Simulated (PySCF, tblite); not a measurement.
# C7H13S−: metal-cation adducts

Aim: compute the metal-cation adducts of C7H13S− (`CC(C)(C)[C@@H]1C[C@@H]1[S-]`).

Programs: tblite 0.8.0 and PySCF 2.14.0, with routines of our own; each step states its level. All values are computed. Atoms count from 0.

## (1) The system as given

21 atoms, charge -1, multiplicity 1; geometry from: start built from the parent or by distance geometry.

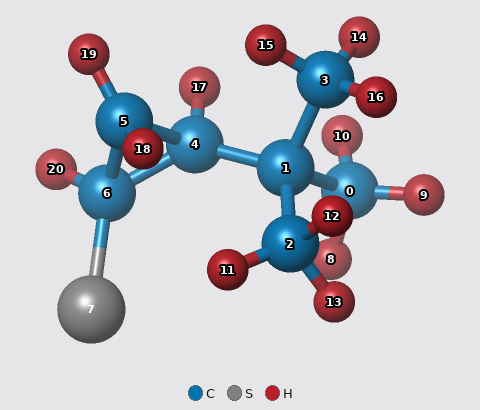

The starting geometry (carbon blue, sulfur grey, hydrogen red).

## (2) Relaxing the molecule with GFN2-xTB

What the job is given:

```
{"job": {"kind": "relax", "xc": "GFN2-xTB", "basis": "xTB"}, "charge": -1, "multiplicity": 1}
C     -1.317800     0.073200     1.388600
C     -0.508600    -0.024100     0.097000
C     -0.634000    -1.386300    -0.434000
C     -1.178500     0.960300    -0.873100
C      0.839300     0.493100     0.399800
C      1.742700     0.423400    -0.844100
C      2.120000    -0.184200     0.488100
S      2.361500    -1.898900     0.667600
H     -0.973900    -0.700300     2.131700
H     -2.409700    -0.098500     1.199400
H     -1.160900     1.079300     1.815300
H      0.238300    -1.894600    -0.804900
H     -1.329300    -1.313000    -1.331400
H     -1.204700    -2.048600     0.259300
H     -1.610200     1.811300    -0.292200
H     -0.374100     1.282400    -1.516100
H     -1.973200     0.458700    -1.434200
H      0.814400     1.526400     0.823100
H      1.397100    -0.291200    -1.614100
H      2.229600     1.356600    -1.160700
H      2.914100     0.408800     1.033800
```

Command:

```console
OMP_NUM_THREADS=1 python redox_run.py task.json out
```

The driver reads the jobs from task.json and runs them one after another.

Log:

```text
step      E/eV     max force
  0    -680.77471    3.406
  1    -681.12726    1.066
  2    -681.21861    0.722
  3    -681.26876    0.535
  4    -681.32753    0.514
  5    -681.37109    0.492
  6    -681.40691    0.494
  7    -681.42782    0.388
  8    -681.44260    0.330
  9    -681.45590    0.368
 10    -681.46903    0.246
 11    -681.48044    0.221
 12    -681.49054    0.199
 13    -681.50079    0.290
 14    -681.51120    0.272
 15    -681.51925    0.181
 16    -681.52445    0.159
 17    -681.52855    0.174
 18    -681.53299    0.177
 19    -681.53848    0.182
 20    -681.54498    0.190
 21    -681.55216    0.174
 22    -681.55963    0.212
 23    -681.56637    0.192
 24    -681.57123    0.133
 25    -681.57483    0.142
 26    -681.57884    0.151
 27    -681.58490    0.201
 28    -681.59385    0.242
 29    -681.60399    0.218
 30    -681.61211    0.170
 31    -681.61794    0.195
 32    -681.62271    0.187
 33    -681.62545    0.234
 34    -681.63111    0.155
 35    -681.63483    0.129
 36    -681.63870    0.122
 37    -681.64175    0.155
 38    -681.64713    0.157
 39    -681.65246    0.154
 40    -681.65741    0.185
 41    -681.66192    0.158
 42    -681.66729    0.187
 43    -681.67281    0.259
 44    -681.67944    0.246
 45    -681.68821    0.284
 46    -681.69655    0.264
 47    -681.70493    0.196
 48    -681.71131    0.167
 49    -681.71313    0.237
 50    -681.71692    0.111
 51    -681.71882    0.083
 52    -681.72274    0.111
 53    -681.72516    0.117
 54    -681.72775    0.117
 55    -681.73035    0.138
 56    -681.73422    0.140
 57    -681.73810    0.134
 58    -681.74225    0.126
 59    -681.74552    0.113
 60    -681.74770    0.090
 61    -681.74924    0.088
 62    -681.75067    0.084
 63    -681.75212    0.096
 64    -681.75343    0.119
 65    -681.75441    0.066
 66    -681.75515    0.072
 67    -681.75592    0.073
 68    -681.75719    0.135
 69    -681.75872    0.158
 70    -681.76057    0.119
 71    -681.76227    0.085
 72    -681.76347    0.065
 73    -681.76431    0.075
 74    -681.76508    0.068
 75    -681.76598    0.085
 76    -681.76700    0.088
 77    -681.76805    0.071
 78    -681.76911    0.074
 79    -681.77030    0.068
 80    -681.77180    0.104
 81    -681.77364    0.109
 82    -681.77551    0.085
 83    -681.77708    0.073
 84    -681.77840    0.094
 85    -681.77956    0.108
 86    -681.78081    0.126
 87    -681.78201    0.080
 88    -681.78317    0.054
 89    -681.78372    0.057
 90    -681.78483    0.059
 91    -681.78572    0.054
 92    -681.78664    0.060
 93    -681.78754    0.070
 94    -681.78860    0.068
 95    -681.78960    0.069
 96    -681.79029    0.062
 97    -681.79079    0.041
 98    -681.79123    0.044
 99    -681.79160    0.043
100    -681.79198    0.040
101    -681.79226    0.042
102    -681.79256    0.044
103    -681.79297    0.053
104    -681.79347    0.052
105    -681.79388    0.038
106    -681.79417    0.043
107    -681.79445    0.043
108    -681.79484    0.041
109    -681.79526    0.041
110    -681.79555    0.027
111    -681.79568    0.022
112    -681.79577    0.017
113    -681.79584    0.013
114    -681.79590    0.011
115    -681.79593    0.009
```

Step by step: (not every step is listed)

```csv
step,energy from step 0 (eV),largest force (eV/Å)
0,0.0000,3.4056
1,-0.3525,1.0657
2,-0.4439,0.7224
3,-0.4941,0.5348
4,-0.5528,0.5145
5,-0.5964,0.4920
6,-0.6322,0.4940
7,-0.6531,0.3884
8,-0.6679,0.3300
18,-0.7583,0.1770
28,-0.8191,0.2419
38,-0.8724,0.1567
48,-0.9366,0.1670
58,-0.9675,0.1258
68,-0.9825,0.1351
78,-0.9944,0.0736
88,-1.0085,0.0541
98,-1.0165,0.0437
108,-1.0201,0.0410
110,-1.0208,0.0274
111,-1.0210,0.0222
112,-1.0211,0.0172
113,-1.0211,0.0131
114,-1.0212,0.0112
115,-1.0212,0.0094
```

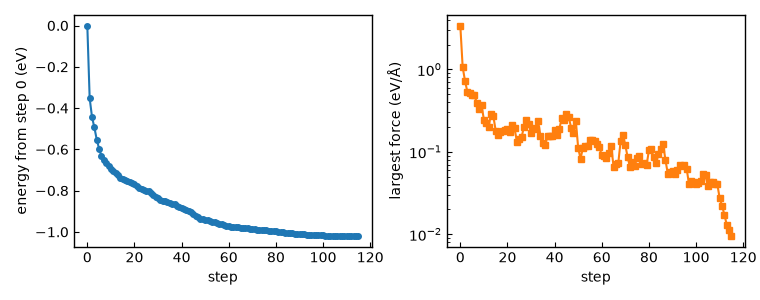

Energy and force, step by step.

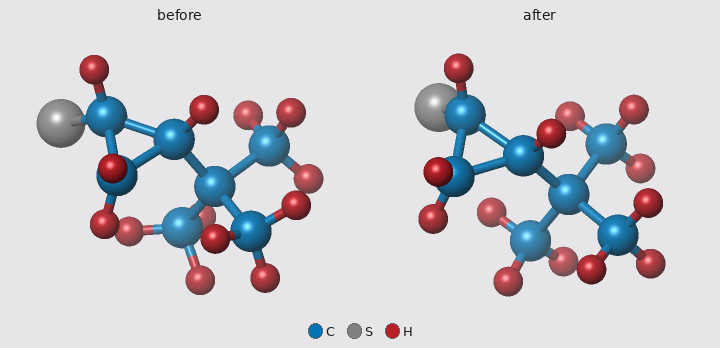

Before and after, at one scale.

Close pairs (by a distance rule), those that changed most:

```csv
bond,before (Å),after (Å),change (Å)
C4–C6,1.451,1.512,+0.061
C1–C2,1.467,1.527,+0.060
C2–H12,1.138,1.089,-0.048
C1–C4,1.475,1.523,+0.048
C6–H20,1.131,1.093,-0.038
C0–H8,1.126,1.088,-0.038
C4–C5,1.539,1.505,-0.034
C0–H9,1.121,1.090,-0.031
```

The end geometry stands in the next job.

## (3) Harmonic vibrations with GFN2-xTB

What the job is given:

```
{"job": {"kind": "ir", "xc": "GFN2-xTB", "basis": "xTB"}, "charge": -1, "multiplicity": 1}
C     -1.089414    -0.093990     1.447768
C     -0.595896     0.074880     0.006832
C     -0.637620    -1.287628    -0.681913
C     -1.506131     1.053433    -0.750711
C      0.812727     0.649557     0.072735
C      1.939849     0.231034    -0.832753
C      2.001951    -0.094214     0.637205
S      1.962109    -1.751504     1.263200
H     -0.425383    -0.793655     1.951972
H     -2.106248    -0.485966     1.474063
H     -1.066807     0.856764     1.980322
H      0.104345    -1.936369    -0.212779
H     -0.420993    -1.199969    -1.745969
H     -1.624939    -1.736245    -0.569720
H     -1.548650     2.018182    -0.244811
H     -1.132220     1.214123    -1.761514
H     -2.519529     0.656920    -0.817965
H      0.792840     1.713818     0.314814
H      1.772450    -0.589680    -1.513036
H      2.585854     1.004136    -1.238937
H      2.683866     0.530258     1.220255
```

Log:

```text
mode    cm-1     km/mol
  1      72.5      8.40
  2     160.5     21.44
  3     210.0      2.10
  4     235.5      2.74
  5     261.7      0.64
  6     272.5      0.05
  7     307.0      3.83
  8     322.3      1.15
  9     350.6      0.14
 10     374.0      2.02
 11     396.6      0.82
 12     482.5      0.15
 13     548.3     10.81
 14     660.5      0.79
 15     730.9      0.78
 16     859.4      2.64
 17     880.7      6.77
 18     951.5      5.08
 19     956.4      0.88
 20     966.1      4.16
 21     971.6      3.63
 22     995.9      0.56
 23    1001.6      4.86
 24    1039.7      0.86
 25    1047.7      5.25
 26    1063.7      1.37
 27    1101.2      0.73
 28    1117.2      3.03
 29    1214.9     48.55
 30    1229.0     12.16
 31    1237.4     18.33
 32    1284.0     81.70
 33    1307.3      7.34
 34    1382.0     14.52
 35    1388.9     10.65
 36    1392.6     10.39
 37    1414.3     20.81
 38    1460.0      4.94
 39    1488.7      2.78
 40    1497.2      5.59
 41    1499.5      4.30
 42    1511.7      3.71
 43    1513.8      2.80
 44    1519.0      0.36
 45    2875.6     88.50
 46    2928.7     94.27
 47    2947.6     68.08
 48    2983.3      9.63
 49    2985.5     28.84
 50    2988.1    114.61
 51    2991.5     44.79
 52    2994.8    212.14
 53    3001.5    128.46
 54    3003.3     54.61
 55    3008.8     61.39
 56    3016.4     16.44
 57    3093.7     40.84
ZPE 475.500  H(298)-E 502.488  G(298)-E 387.999 kJ/mol  S 384.00 J/(mol K)
```

Hardware: 1 thread of Intel Xeon at 2.50GHz, shared host.

The strongest bands and the atoms that carry them (share of the mass-weighted mode):

```csv
cm⁻¹,km/mol,atoms
1284,81.7,"H20 44 %, C6 24 %"
2876,88.5,H20 91 %
2929,94.3,H17 88 %
2948,68.1,H11 92 %
2988,114.6,H19 73 %
2995,212.1,"H16 30 %, H13 20 %, H10 19 %, H9 14 %"
3002,128.5,"H10 60 %, H9 14 %"
3009,61.4,"H15 54 %, H12 14 %"
```

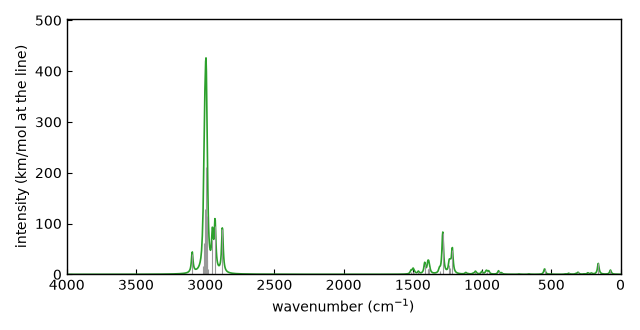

The infrared spectrum from these modes, unscaled. Lines are broadened to a width of 14 cm⁻¹ (Lorentzian).

## (4) Single point (C7H13S−): M06-2X/ma-def2-SVP

Geometry: GFN2-xTB.

The job, as its differences from that of step 3:

```diff
@@ -1,2 +1,2 @@
-{"job": {"kind": "ir", "xc": "GFN2-xTB", "basis": "xTB"}, "charge": -1, "multiplicity": 1}
+{"job": {"kind": "sp", "xc": "M06-2X", "basis": "ma-def2-SVP", "grid": 3}, "charge": -1, "multiplicity": 1}
 C     -1.089414    -0.093990     1.447768
```

Log:

```text
coarse grid: 74712 points
cycle   1  E = -672.2072182453  dE =  1.237e+00  |g| = 4.899e-01  |ddm| = 1.098e+01
cycle   2  E = -672.2308346179  dE = -2.362e-02  |g| = 4.499e-01  |ddm| = 1.799e+02
cycle   3  E = -672.2991105754  dE = -6.828e-02  |g| = 5.922e-02  |ddm| = 1.622e+02
cycle   4  E = -672.2999693573  dE = -8.588e-04  |g| = 3.088e-02  |ddm| = 4.241e+00
cycle   5  E = -672.3002194766  dE = -2.501e-04  |g| = 6.318e-03  |ddm| = 2.303e+00
cycle   6  E = -672.3002318387  dE = -1.236e-05  |g| = 2.052e-03  |ddm| = 8.818e-01
cycle   7  E = -672.3002336095  dE = -1.771e-06  |g| = 6.246e-04  |ddm| = 4.438e-01
final grid: 245216 points
cycle   8  E = -672.2995283056  dE = -6.151e-06  |g| = 1.842e-03  |ddm| = 2.487e-01
cycle   9  E = -672.2995286033  dE = -2.978e-07  |g| = 1.636e-03  |ddm| = 4.275e-02
cycle  10  E = -672.2995293485  dE = -7.452e-07  |g| = 2.051e-04  |ddm| = 5.354e-02
cycle  11  E = -672.2995293593  dE = -1.082e-08  |g| = 7.651e-05  |ddm| = 1.284e-02
cycle  12  E = -672.2995293613  dE = -1.934e-09  |g| = 2.191e-05  |ddm| = 6.597e-03
converged SCF energy = -672.2995293613
```

Wall time 1.8 min (1 thread of Intel Xeon at 2.50GHz, shared host); peak memory 0.73 GiB.

## (5) Relaxing the molecule with GFN2-xTB

This step treats C7H13CaS+, `CC(C)(C)[C@@H]1C[C@@H]1[S-].[Ca+2]`.

What the job is given:

```
{"job": {"kind": "relax", "xc": "GFN2-xTB", "basis": "xTB"}, "charge": 1, "multiplicity": 1}
C     -1.073200    -0.100100     1.442500
C     -0.606600     0.083500    -0.016200
C     -0.620200    -1.295200    -0.678700
C     -1.508600     1.068100    -0.771300
C      0.809500     0.645700     0.084100
C      1.928900     0.229300    -0.841500
C      2.002400    -0.088400     0.626200
S      1.973600    -1.742500     1.268200
H     -0.416400    -0.800500     1.950700
H     -2.115600    -0.488600     1.479400
H     -1.073700     0.852800     1.973500
H      0.095900    -1.943100    -0.212900
H     -0.432200    -1.197600    -1.729400
H     -1.617500    -1.738200    -0.578600
H     -1.556100     2.035100    -0.244300
H     -1.138600     1.216000    -1.740500
H     -2.518300     0.663100    -0.815000
H      0.789300     1.702400     0.311300
H      1.770400    -0.583800    -1.504600
H      2.595200     1.007000    -1.230100
H      2.676300     0.542800     1.225400
Ca     3.633100    -3.860000     2.461100
```

Log:

```text
step      E/eV     max force
  0    -677.24995    1.612
  1    -677.39072    0.964
  2    -677.43005    0.957
  3    -677.48804    0.929
  4    -677.54073    0.913
  5    -677.64385    1.274
  6    -677.73182    1.140
  7    -677.82212    0.764
  8    -677.86928    0.518
  9    -677.88813    0.489
 10    -677.92498    0.354
 11    -677.94027    0.357
 12    -677.96687    0.334
 13    -677.98256    0.307
 14    -678.00243    0.363
 15    -678.02332    0.435
 16    -678.04773    0.466
 17    -678.07330    0.437
 18    -678.10446    0.397
 19    -678.14254    0.484
 20    -678.18438    0.466
 21    -678.21714    0.431
 22    -678.24158    0.475
 23    -678.26549    0.434
 24    -678.28499    0.484
 25    -678.31296    0.449
 26    -678.34579    0.421
 27    -678.36840    0.429
 28    -678.38961    0.466
 29    -678.40973    0.299
 30    -678.42178    0.165
 31    -678.42651    0.183
 32    -678.43103    0.184
 33    -678.43645    0.165
 34    -678.44185    0.155
 35    -678.44690    0.145
 36    -678.45160    0.147
 37    -678.45605    0.147
 38    -678.45993    0.140
 39    -678.46367    0.134
 40    -678.46855    0.157
 41    -678.47582    0.228
 42    -678.48533    0.239
 43    -678.49587    0.269
 44    -678.50652    0.259
 45    -678.51887    0.239
 46    -678.53425    0.319
 47    -678.55530    0.319
 48    -678.57409    0.350
 49    -678.59561    0.365
 50    -678.61748    0.396
 51    -678.64326    0.452
 52    -678.64808    0.507
 53    -678.67249    0.310
 54    -678.68597    0.199
 55    -678.69493    0.191
 56    -678.70186    0.168
 57    -678.70741    0.152
 58    -678.71202    0.170
 59    -678.71665    0.164
 60    -678.72086    0.128
 61    -678.72350    0.123
 62    -678.72514    0.105
 63    -678.72699    0.102
 64    -678.72966    0.143
 65    -678.73272    0.145
 66    -678.73512    0.103
 67    -678.73658    0.064
 68    -678.73766    0.081
 69    -678.73868    0.081
 70    -678.73956    0.054
 71    -678.74027    0.062
 72    -678.74096    0.064
 73    -678.74178    0.067
 74    -678.74275    0.064
 75    -678.74378    0.061
 76    -678.74476    0.062
 77    -678.74565    0.070
 78    -678.74637    0.069
 79    -678.74696    0.062
 80    -678.74763    0.062
 81    -678.74849    0.078
 82    -678.74940    0.085
 83    -678.75009    0.054
 84    -678.75049    0.043
 85    -678.75075    0.041
 86    -678.75100    0.035
 87    -678.75125    0.037
 88    -678.75148    0.035
 89    -678.75172    0.036
 90    -678.75197    0.040
 91    -678.75218    0.033
 92    -678.75232    0.023
 93    -678.75246    0.031
 94    -678.75264    0.037
 95    -678.75288    0.047
 96    -678.75310    0.032
 97    -678.75323    0.022
 98    -678.75332    0.020
 99    -678.75339    0.020
100    -678.75346    0.017
101    -678.75351    0.015
102    -678.75357    0.016
103    -678.75363    0.021
104    -678.75371    0.025
105    -678.75382    0.023
106    -678.75393    0.024
107    -678.75404    0.026
108    -678.75413    0.026
109    -678.75420    0.023
110    -678.75425    0.018
111    -678.75432    0.019
112    -678.75440    0.023
113    -678.75447    0.019
114    -678.75452    0.019
115    -678.75457    0.016
116    -678.75464    0.026
117    -678.75474    0.034
118    -678.75489    0.028
119    -678.75504    0.024
120    -678.75517    0.024
121    -678.75527    0.025
122    -678.75535    0.022
123    -678.75542    0.016
124    -678.75547    0.017
125    -678.75554    0.026
126    -678.75565    0.036
127    -678.75578    0.033
128    -678.75592    0.021
129    -678.75604    0.025
130    -678.75617    0.034
131    -678.75632    0.038
132    -678.75646    0.029
133    -678.75657    0.019
134    -678.75664    0.020
135    -678.75672    0.025
136    -678.75681    0.024
137    -678.75690    0.020
138    -678.75698    0.021
139    -678.75707    0.023
140    -678.75720    0.031
141    -678.75741    0.033
142    -678.75778    0.038
143    -678.75830    0.053
144    -678.75887    0.058
145    -678.75938    0.054
146    -678.75974    0.039
147    -678.75992    0.024
148    -678.76004    0.026
149    -678.76015    0.029
150    -678.76027    0.025
151    -678.76040    0.024
152    -678.76051    0.022
153    -678.76061    0.027
154    -678.76074    0.025
155    -678.76085    0.017
156    -678.76093    0.015
157    -678.76098    0.019
158    -678.76103    0.020
159    -678.76108    0.014
160    -678.76114    0.013
161    -678.76118    0.011
162    -678.76120    0.010
163    -678.76121    0.007
```

The steps of the relaxation: (not every step is listed)

```csv
step,energy from step 0 (eV),largest force (eV/Å)
0,0.0000,1.6117
1,-0.1408,0.9637
2,-0.1801,0.9568
3,-0.2381,0.9291
4,-0.2908,0.9134
5,-0.3939,1.2740
6,-0.4819,1.1402
7,-0.5722,0.7644
8,-0.6193,0.5178
23,-1.0155,0.4339
38,-1.2100,0.1398
53,-1.4225,0.3097
68,-1.4877,0.0811
83,-1.5001,0.0536
98,-1.5034,0.0202
113,-1.5045,0.0190
128,-1.5060,0.0205
143,-1.5083,0.0532
158,-1.5111,0.0195
159,-1.5111,0.0136
160,-1.5112,0.0132
161,-1.5112,0.0114
162,-1.5113,0.0105
163,-1.5113,0.0075
```

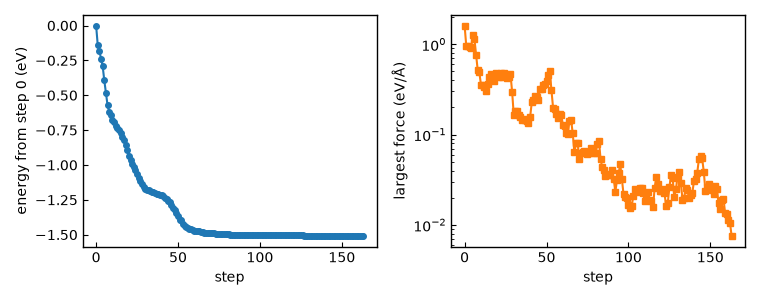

Energy and largest force along the relaxation.

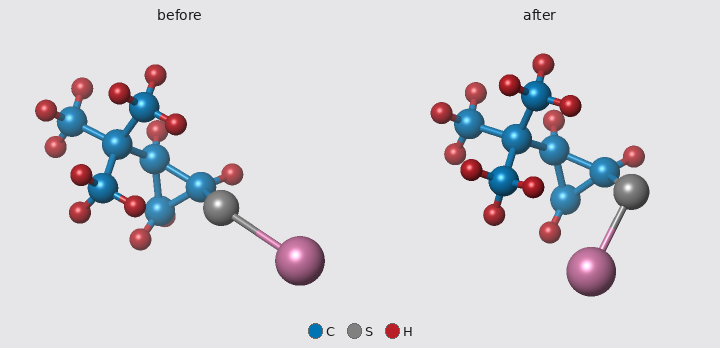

The geometry before (left) and after (right).

Distances of close pairs at the start and the end, largest changes first:

```csv
bond,before (Å),after (Å),change (Å)
S7–Ca21,2.943,2.488,-0.455
C3–H15,1.048,1.088,+0.040
C5–H18,1.061,1.097,+0.036
C2–H11,1.072,1.102,+0.029
C2–H12,1.072,1.101,+0.029
C0–H9,1.113,1.087,-0.026
C6–S7,1.775,1.794,+0.020
C3–H14,1.102,1.086,-0.016
```

The next job starts from the end point, and lists it.

## (6) Vibrational analysis with GFN2-xTB

What the job is given:

```
{"job": {"kind": "ir", "xc": "GFN2-xTB", "basis": "xTB"}, "charge": 1, "multiplicity": 1}
C     -1.186619    -0.051602     1.476925
C     -0.529291    -0.030679     0.092413
C     -0.579232    -1.450979    -0.489770
C     -1.325564     0.882729    -0.852881
C      0.855147     0.606315     0.240779
C      2.084748     0.286593    -0.557996
C      2.075139     0.040845     0.925857
S      2.166823    -1.575834     1.698436
H     -0.617335    -0.676199     2.164258
H     -2.198050    -0.442799     1.408326
H     -1.240244     0.951133     1.890745
H     -0.256975    -2.195692     0.255263
H      0.000187    -1.532795    -1.422141
H     -1.617075    -1.672173    -0.735874
H     -1.367508     1.898134    -0.469884
H     -0.864763     0.907909    -1.838104
H     -2.346066     0.524696    -0.955857
H      0.732127     1.667051     0.446075
H      2.078126    -0.586430    -1.222631
H      2.682631     1.110478    -0.929347
H      2.665702     0.722554     1.529649
Ca     2.385498    -3.175534    -0.195040
```

Log:

```text
mode    cm-1     km/mol
  1      39.0      0.65
  2      75.0     16.12
  3     133.5      2.11
  4     172.5     12.80
  5     198.9      1.04
  6     221.8      1.78
  7     245.0      1.01
  8     284.5     18.23
  9     288.5      1.39
 10     318.2      0.19
 11     350.0      2.05
 12     381.0      1.67
 13     391.7      3.73
 14     428.4      4.34
 15     477.6      0.39
 16     552.4      1.37
 17     644.5      6.29
 18     712.5      0.26
 19     859.3      4.43
 20     879.7      7.43
 21     948.9      8.97
 22     956.6      3.21
 23     957.5      2.35
 24     966.7      0.26
 25     975.4      2.65
 26    1011.8      3.24
 27    1021.3      5.98
 28    1036.7      1.38
 29    1053.2      6.29
 30    1070.3      4.09
 31    1115.0      4.27
 32    1197.3      9.95
 33    1209.1     13.63
 34    1231.7      5.40
 35    1256.8     15.42
 36    1306.7      5.32
 37    1360.8      9.04
 38    1368.7      2.72
 39    1410.9     17.36
 40    1426.4      3.78
 41    1436.1      8.22
 42    1441.7     16.11
 43    1474.9      1.19
 44    1483.0      0.65
 45    1492.8      8.24
 46    1496.1      5.55
 47    1503.6     11.92
 48    2844.8     33.83
 49    2850.6     60.93
 50    2873.8     28.29
 51    3005.2      0.94
 52    3012.8      0.82
 53    3018.3     26.19
 54    3022.5      1.99
 55    3036.0     16.71
 56    3050.1      0.26
 57    3052.0      1.02
 58    3055.7     30.08
 59    3060.8      3.19
 60    3065.0     20.58
ZPE 477.378  H(298)-E 509.344  G(298)-E 382.123 kJ/mol  S 426.70 J/(mol K)
```

Which atoms move in the most intense modes:

```csv
cm⁻¹,km/mol,atoms
284,18.2,"S7 40 %, Ca21 31 %"
1411,17.4,"H8 16 %, H9 15 %, H10 14 %, H15 14 %"
2845,33.8,"H12 35 %, H18 33 %, H11 26 %"
2851,60.9,"H11 67 %, H12 14 %, H18 10 %"
2874,28.3,"H18 50 %, H12 43 %"
3018,26.2,H8 89 %
3056,30.1,"H9 36 %, H16 36 %, H14 13 %"
3065,20.6,"H10 51 %, H14 30 %"
```

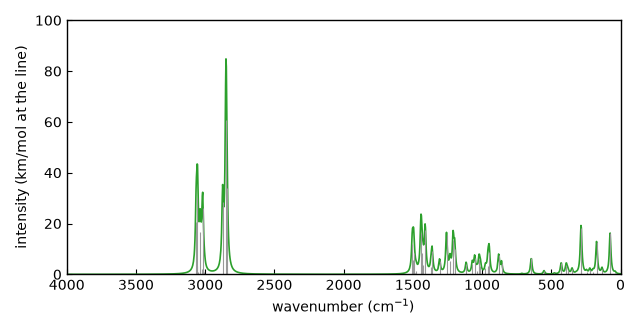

The infrared spectrum from these modes, unscaled. Lines are broadened to a width of 14 cm⁻¹ (Lorentzian).

## (7) Single point (C7H13CaS+): M06-2X/ma-def2-SVP

Geometry: GFN2-xTB.

The job, as its differences from that of step 6:

```diff
@@ -1,2 +1,2 @@
-{"job": {"kind": "ir", "xc": "GFN2-xTB", "basis": "xTB"}, "charge": 1, "multiplicity": 1}
+{"job": {"kind": "sp", "xc": "M06-2X", "basis": "ma-def2-SVP", "grid": 3}, "charge": 1, "multiplicity": 1}
 C     -1.186619    -0.051602     1.476925
```

Log:

```text
coarse grid: 82048 points
cycle   1  E = -1349.5028466054  dE =  1.681e+00  |g| = 4.240e-01  |ddm| = 1.834e+01
cycle   2  E = -1349.5201622187  dE = -1.732e-02  |g| = 4.123e-01  |ddm| = 6.297e+00
cycle   3  E = -1349.5787014428  dE = -5.854e-02  |g| = 7.263e-02  |ddm| = 3.401e+00
cycle   4  E = -1349.5803214951  dE = -1.620e-03  |g| = 3.611e-02  |ddm| = 6.054e-01
cycle   5  E = -1349.5807003556  dE = -3.789e-04  |g| = 6.837e-03  |ddm| = 1.989e-01
cycle   6  E = -1349.5807223229  dE = -2.197e-05  |g| = 2.824e-03  |ddm| = 5.817e-02
cycle   7  E = -1349.5807277309  dE = -5.408e-06  |g| = 9.517e-04  |ddm| = 3.424e-02
final grid: 265640 points
cycle   8  E = -1349.5806124974  dE = -7.464e-06  |g| = 2.157e-03  |ddm| = 9.021e-02
cycle   9  E = -1349.5806127535  dE = -2.561e-07  |g| = 2.114e-03  |ddm| = 1.981e-02
cycle  10  E = -1349.5806141146  dE = -1.361e-06  |g| = 2.120e-04  |ddm| = 1.030e-02
cycle  11  E = -1349.5806141361  dE = -2.150e-08  |g| = 1.033e-04  |ddm| = 2.480e-03
cycle  12  E = -1349.5806141434  dE = -7.305e-09  |g| = 3.133e-05  |ddm| = 1.139e-03
converged SCF energy = -1349.5806141434
```

Wall time 2.4 min (1 thread of Intel Xeon at 2.50GHz, shared host); peak memory 0.79 GiB.

(Part 1 of 4 ends here.)
